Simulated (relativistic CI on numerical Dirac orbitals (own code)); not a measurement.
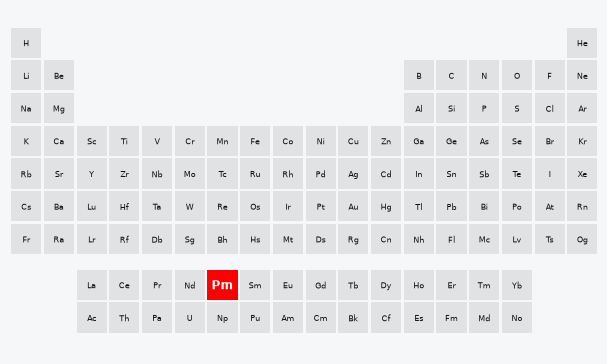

Fig. 1: The place of promethium in the periodic table.

**Pm: relativistic CI calculation**

- system: Pm.
- method: Dirac-Coulomb-Breit CI, KLI orbitals optimised for each configuration, model QED (radiative potential, 1s self-energy scaled to tabulated hydrogen-like ionisation energies), numerical settings as typed (relativistic CI on numerical Dirac orbitals, in-house)

Input:
```
atom Pm  Z=61  charge=0  electrons=61
nucleus A=145  rms_radius_fm=4.9620
hamiltonian dirac-coulomb  breit=on  qed=on  c_scale=0.4
orbitals kli  potential=per-configuration
slater_scale 1
correlation none
mixing on
grid step=0.0125 r_max=323.6
scf mixing=0.4 start=green max_iterations=73 tolerance=2e-08 node_fill=0.05
configurations
  [Xe] 4f5 6s2
  [Xe] 4f4 6s 7s2
end
```

Hardware: 1 CPU thread, shared host.

Launched within a batch (the task file carries these settings):
```bash
python <driver script> task.json out
```

The program writes its results to a structured record and prints no log; tables and figures of this report are taken from that record.

What the run reported:

| quantity | value |
| --- | --- |
| outcome | not converged |

Diagnosis:

The input is odd on purpose: speed of light. The run did not meet its convergence test, so its last values are not results. Limits: SCF of 1s2 2s2 2p6 3s2 3p6 3d10 4s2 4p6 4d10 4f5 5s2 5p6 6s2 stopped: an orbital could not be found.
